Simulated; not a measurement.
**Single-point calculation of BeF₂ (charge −1)**

BeF₂, charge −1, multiplicity 2, computed with PBE0/STO-3G, UKS.

The geometry is that of the parent species in another charge or spin state. The geometry comes from this level: GFN2-xTB.

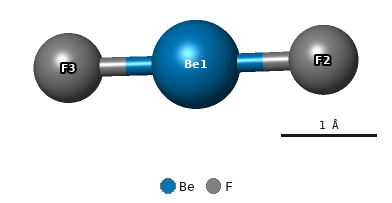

**Figure 1.** The input geometry (ball-and-stick view, seen at a tilt; atoms are numbered from 1 in the order of the input). Sticks mark near contacts. Bond lengths as drawn: Be–F 1.37 Å.

## The input
```yaml
crystal:
  periodic: [false, false, false]
  atoms:
    - {symbol: Be, position_ang: [-0.002860, -0.001640, -0.000220]}
    - {symbol: F, position_ang: [-0.015000, -0.019520, 1.368760]}
    - {symbol: F, position_ang: [0.017860, 0.021150, -1.368540]}
basis:
  gaussian:
    orbitals: STO-3G
accuracy: high
hamiltonian:
  xc: pbe0
magnetization:
  spin_polarized: true
  initial_magnetization: 1
total_charge: -1
```

Run on 1 thread of Arm Neoverse V1, 24 GiB of memory available, shared host.

Launched with:
```bash
dft run input.yaml --threads 1 --pin off --max-ram 2610MiB --events-out events.jsonl --progress --plain --runs-dir runs
```

## Log
```
Functional definition: PBE0
  name "PBE0"
  parameter a = 0.25
  parameter kappa = 0.804
  parameter beta = 0.06672455060314922
  exchange = (1 - a)*pbe_x(kappa = kappa, mu = beta*pi^2/3) + a*exact_x
  correlation = pbe_c(beta = beta)
241 factors; integrals over basis functions are off by at most 2.0e-7 eV
mean field evaluation 1: about -5738.9956 eV, gradient 1.9e1 eV
mean field evaluation 2: about -5739.6325 eV, gradient 1.5e1 eV
mean field evaluation 4: about -5741.5482 eV, gradient 1.2e-1 eV
mean field evaluation 8: about -5741.8060 eV, gradient 5.9e-3 eV
mean field evaluation 16: about -5741.8060 eV, gradient 6.2e-6 eV
mean field -5741.80597901 eV, -211.0074777929 hartree, gradient 5.5e-9 eV, S^2 0.755310; 2 other end points of the search recorded, 0 dependent functions left out
reference -5741.80598073 eV, -211.0074778561 hartree; 12, 11 occupied and 3, 4 virtual orbitals, 241 factors
Total energy: -5741.80598073 eV, -211.0074778561 hartree
```

## Key numbers

| quantity | value |
| --- | --- |
| outcome | converged |
| total energy | −211.007478 hartree |
| basis functions | 15 |
| ⟨S²⟩ | 0.755 |
| SCF solution under orbital rotations | stable |
| wall time | 1.6 s |
| peak memory | 0.11 GiB |
